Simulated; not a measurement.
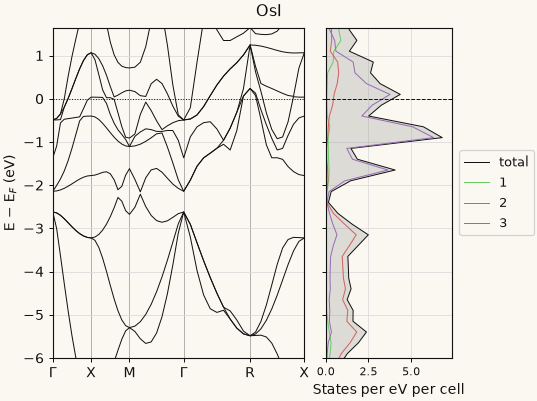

Band structure and density of states. Energies are counted from the Fermi level. The partial curves are projected on Löwdin-orthogonalised atomic shells.

The material is OsI, space group Pm-3m, 2 atoms in the cell.

DFT with PBE, PAW plane waves, no spin polarisation, 9×9×9 k mesh, Fermi-Dirac smearing of 0.1 eV.

**Assign each number in the legend. The candidates: I 5p, Os 5d, Os 6s.**

1 is Os 6s; 2 is I 5p; 3 is Os 5d.

**Is there a gap at the Fermi level?**

A metal: 6 bands cross the Fermi level along this path.

The structure was built from a prototype or by substitution, so it need not be a known phase. The cell is at −18 GPa in this functional. Spin-orbit coupling is left out, which matters for Os. The run has no spin polarisation, and a density of states this high at the Fermi level may favour a magnetic state.

The run behind this (2 atoms in its input) took 10 s of wall time on one thread (processor not recorded). The program was a development build.
